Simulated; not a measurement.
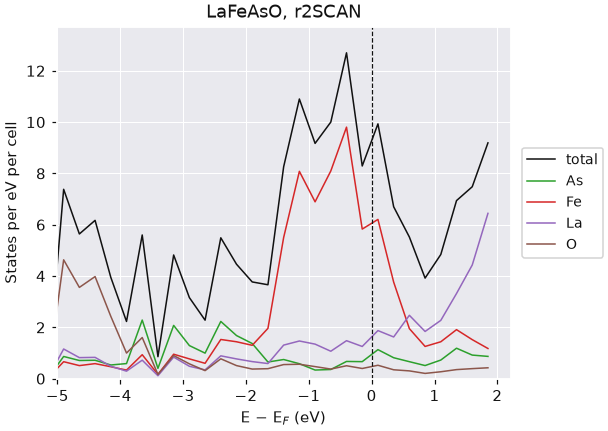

Write a caption that states what the plot shows.

Density of states of LaFeAsO (amorphous cell), 8 atoms in the cell. Method: DFT with r2SCAN, PAW plane waves, no spin polarisation, 4×4×4 k mesh, 500 eV cutoff. Energies are counted from the Fermi level. The partial curves are projected on Löwdin-orthogonalised atomic shells.

It is a metal. The density of states at the Fermi level is about 9.1 per eV and cell (mean within 0.25 eV), or 1.1 per atom. By projected weight, the states within 0.3 eV of the Fermi level are Fe (65 %) and La (20 %).

The run has no spin polarisation, so a magnetic state may lie lower. The atoms aren't at rest in this cell (largest force 3.1 eV/Å), so the relaxed material can differ.

The run behind this (8 atoms in its input) took 3.1 min of wall time on 2 threads (processor not recorded). The program was a development build.
